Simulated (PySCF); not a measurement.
# C3O2 (carbon suboxide) at 6 levels

Wanted: a comparison of 6 runs (HF/STO-3G, B2PLYP/6-311+G**, B3LYP/6-311+G**, M06-2X/6-311+G**, M06-L/6-311+G**, PBE/6-311+G**) of C3O2 (carbon suboxide). Input form: a Python script.

Program for the calculation: PySCF 2.14.0.

2 further runs of the same task are left out: 2 set aside as unsound or not needed. Runs told in other sessions of the task aren't counted.

### 1 The system as given

C3O2: 5 atoms, total charge 0, spin state singlet. As SMILES, `O=C=C=C=O`. Geometry: relaxed at PBE0-D4/def2-TZVP.

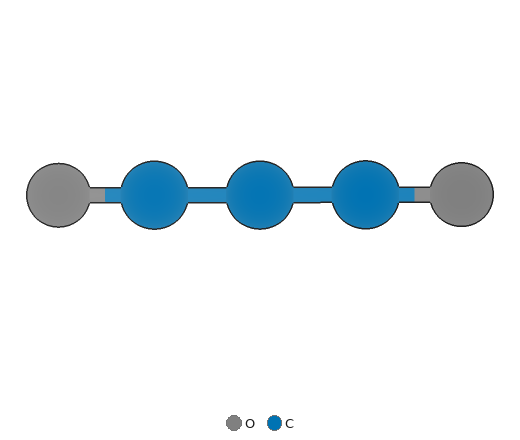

The structure, seen from a chosen angle (oxygen grey, carbon blue).

### 2 A single-point energy at HF/STO-3G (run 1)

The input, job.py:

```python
from pyscf import gto, scf

mol = gto.Mole()
mol.atom = '''
O        0.309400      -2.066800       1.252900
C        0.166300      -1.090000       0.652600
C        0.008600      -0.014800      -0.008100
C       -0.146600       1.060500      -0.669200
O       -0.287900       2.037500      -1.269700
'''
mol.verbose = 4
mol.basis = 'sto-3g'
mol.max_memory = 1860
mol.spin = 0
mol.build()

myscf = scf.RHF(mol)
myscf.conv_tol = 1e-10
myscf.kernel()
if not myscf.converged:
    myscf = myscf.newton().run(myscf.mo_coeff, myscf.mo_occ)

e_final = myscf.e_tot
print('E(%s) = %.9f' % ('HF', e_final))
```

Launch:

```sh
OMP_NUM_THREADS=1 python job.py
```

What it wrote:

```text
PySCF version 2.14.0

[INPUT] num. atoms = 5
[INPUT] num. electrons = 34
[INPUT] charge = 0
[INPUT] spin (= nelec alpha-beta = 2S) = 0
[INPUT] symmetry False subgroup None
[INPUT] Mole.unit = angstrom
[INPUT] Symbol           X                Y                Z      unit          X                Y                Z       unit  Magmom
[INPUT]  1 O      0.309400000000  -2.066800000000   1.252900000000 AA    0.584681262940  -3.905685954251   2.367637861468 Bohr   0.0
[INPUT]  2 C      0.166300000000  -1.090000000000   0.652600000000 AA    0.314261454515  -2.059801475776   1.233235268891 Bohr   0.0
[INPUT]  3 C      0.008600000000  -0.014800000000  -0.008100000000 AA    0.016251644671  -0.027967946644  -0.015306781609 Bohr   0.0
[INPUT]  4 C     -0.146600000000   1.060500000000  -0.669200000000 AA   -0.277033849861   2.004054555101  -1.264604722559 Bohr   0.0
[INPUT]  5 O     -0.287900000000   2.037500000000  -1.269700000000 AA   -0.544052151262   3.850316978801  -2.399385260360 Bohr   0.0

nuclear repulsion = 123.055122868719
number of shells = 15
number of NR pGTOs = 75
number of NR cGTOs = 25
basis = sto-3g
ecp = {}

******** <class 'pyscf.scf.hf.RHF'> ********
method = RHF
initial guess = minao
damping factor = 0
level_shift factor = 0
DIIS = <class 'pyscf.scf.diis.CDIIS'>
diis_start_cycle = 1
diis_space = 8
diis_damp = 0
SCF conv_tol = 1e-10
SCF conv_tol_grad = None
SCF max_cycles = 50
direct_scf = True
direct_scf_tol = 1e-13
Set gradient conv threshold to 1e-05
Initial guess from minao.
init E= -261.403199077934
  HOMO = -0.213547759480792  LUMO = 0.111363287765454  gap/eV = 8.84128
cycle= 1 E= -259.582862197388  delta_E= 1.82  |g|= 0.78  |ddm|=  3.9
  HOMO = -0.27927234297142  LUMO = 0.170163988006829  gap/eV = 12.22979
cycle= 2 E= -259.64709584367  delta_E= -0.0642  |g|= 0.689  |ddm|=  1.5
  HOMO = -0.27456149975522  LUMO = 0.191228881297448  gap/eV = 12.67480
cycle= 3 E= -259.765206477927  delta_E= -0.118  |g|= 0.0669  |ddm|= 0.719
  HOMO = -0.283360704016243  LUMO = 0.200583896291798  gap/eV = 13.16880
cycle= 4 E= -259.766667509772  delta_E= -0.00146  |g|= 0.0209  |ddm|= 0.104
  HOMO = -0.279443865237062  LUMO = 0.202323357647827  gap/eV = 13.10955
cycle= 5 E= -259.766800517533  delta_E= -0.000133  |g|= 0.00249  |ddm|= 0.033
  HOMO = -0.279375972444004  LUMO = 0.202004861591962  gap/eV = 13.09904
cycle= 6 E= -259.76680394094  delta_E= -3.42e-06  |g|= 0.00078  |ddm|= 0.00661
  HOMO = -0.279338963922288  LUMO = 0.202134091412713  gap/eV = 13.10155
cycle= 7 E= -259.76680417634  delta_E= -2.35e-07  |g|= 0.000111  |ddm|= 0.0018
  HOMO = -0.27932967553973  LUMO = 0.202145870231234  gap/eV = 13.10162
cycle= 8 E= -259.76680418019  delta_E= -3.85e-09  |g|= 1.31e-05  |ddm|= 0.000189
  HOMO = -0.279329485616681  LUMO = 0.202145948052435  gap/eV = 13.10161
cycle= 9 E= -259.766804180244  delta_E= -5.46e-11  |g|= 6.29e-06  |ddm|= 2.45e-05
  HOMO = -0.279329640022949  LUMO = 0.202145897551794  gap/eV = 13.10162
Extra cycle  E= -259.766804180253  delta_E= -9.21e-12  |g|= 4.11e-06  |ddm|= 1.42e-05
converged SCF energy = -259.766804180253
E(HF) = -259.766804180
```

It took 0.77 s on 1 thread of Arm Neoverse V1, shared host; peak memory 0.099 GiB.

### 3 A single-point energy at B2PLYP/6-311+G(d,p) (run 2)

The input, input.py:

```python
# O=C=C=C=O
from pyscf import gto, dft, mp

mol = gto.Mole()
mol.atom = '''
O        0.309400      -2.066800       1.252900
C        0.166300      -1.090000       0.652600
C        0.008600      -0.014800      -0.008100
C       -0.146600       1.060500      -0.669200
O       -0.287900       2.037500      -1.269700
'''
mol.max_memory = 1860
mol.basis = '6-311+g**'
mol.verbose = 4
mol.build()

calc0 = dft.RKS(mol, xc='0.53*HF + 0.47*B88, 0.73*LYP')
calc0.grids.level = 5
calc0.conv_tol = 1e-10
calc0.kernel()
if not calc0.converged:
    calc0 = calc0.newton().run(calc0.mo_coeff, calc0.mo_occ)

pt = mp.MP2(calc0, frozen=5).run()
e_tot = calc0.e_tot + 0.27 * pt.e_corr
print('PT2 part  %.8f' % (0.27 * pt.e_corr))
print('E = %.10f Eh' % e_tot)
```

Launch:

```sh
OMP_NUM_THREADS=1 python input.py
```

What it wrote:

```text
PySCF version 2.14.0

[... 77 lines left out ...]
converged SCF energy = -264.316491974677
[... 1 line left out ...]
******** <class 'pyscf.mp.mp2.RMP2'> ********
nocc = 12, nmo = 105
frozen orbitals 5
E(RMP2) = -265.303452637087  E_corr = -0.986960662410218
E(SCS-RMP2) = -265.256698208914  E_corr = -0.940206234236522
E_corr(same-spin) = -0.281707569987391
E_corr(oppo-spin) = -0.705253092422827
PT2 part  -0.26647938
E = -264.5829713535 Eh
```

Run time: 21 s. Hardware: 1 thread of Arm Neoverse V1, shared host; peak memory 0.57 GiB.

Runs 3 to 5 aren't shown in full; the table further down has their settings and results.

### 4 A single-point energy at PBE/6-311+G(d,p) (run 6)

The input, calc.py:

```python
from pyscf import gto, dft

mol = gto.M(
    atom=[
    ('O', (0.309400, -2.066800, 1.252900)),
    ('C', (0.166300, -1.090000, 0.652600)),
    ('C', (0.008600, -0.014800, -0.008100)),
    ('C', (-0.146600, 1.060500, -0.669200)),
    ('O', (-0.287900, 2.037500, -1.269700)),
],
    max_memory=1860,
    verbose=4,
    basis='6-311+g**',
)

mf = dft.RKS(mol, xc='pbe')
mf.grids.level = 5
mf.conv_tol = 1e-10
mf.kernel()
if not mf.converged:
    mf = mf.newton().run(mf.mo_coeff, mf.mo_occ)

e_tot = mf.e_tot
print(f'total energy: {e_tot:.8f} hartree')
```

Launch:

```sh
OMP_NUM_THREADS=1 python calc.py
```

What it wrote:

```text
PySCF version 2.14.0

[... 78 lines left out ...]
converged SCF energy = -264.525798036719
total energy: -264.52579804 hartree
```

Wall time 20 s (1 thread of Arm Neoverse V1, shared host); peak memory 0.57 GiB.

### 5 All runs side by side

```
run             level  frozen core orbitals  integration grid  energy (Eh)  dipole moment (D)  HOMO energy (eV)  LUMO energy (eV)  wall time
  1         HF/STO-3G                     –                 –  -259.766804               0.00             -7.60              5.50     0.77 s
  2  B2PLYP/6-311+G**                     5                 5  -264.582971               0.00             -9.45             -0.52       21 s
  3   B3LYP/6-311+G**                     –                 5  -264.805163               0.00             -8.25             -2.09       21 s
  4  M06-2X/6-311+G**                     –                 5  -264.696689               0.00             -9.65             -0.97       44 s
  5   M06-L/6-311+G**                     –                 5  -264.781842               0.00             -7.45             -2.47       47 s
  6     PBE/6-311+G**                     –                 5  -264.525798               0.00             -7.27             -2.71       20 s
```

### 6 Outcome

```
            quantity          value
 run 6: total energy  -264.52580 Eh
run 6: dipole moment         0.00 D
  run 6: HOMO energy       -7.27 eV
  run 6: LUMO energy       -2.71 eV
run 6: HOMO–LUMO gap        4.57 eV
```

What this shows: The HOMO–LUMO gap runs from 4.57 eV (PBE/6-311+G**) to 13.10 eV (HF/STO-3G). The two ends differ in method and basis. Totals of different functionals can't be ranked against each other. In run 1 the basis is minimal, so the values are rough. All runs together took 2.6 min, the longest 47 s.
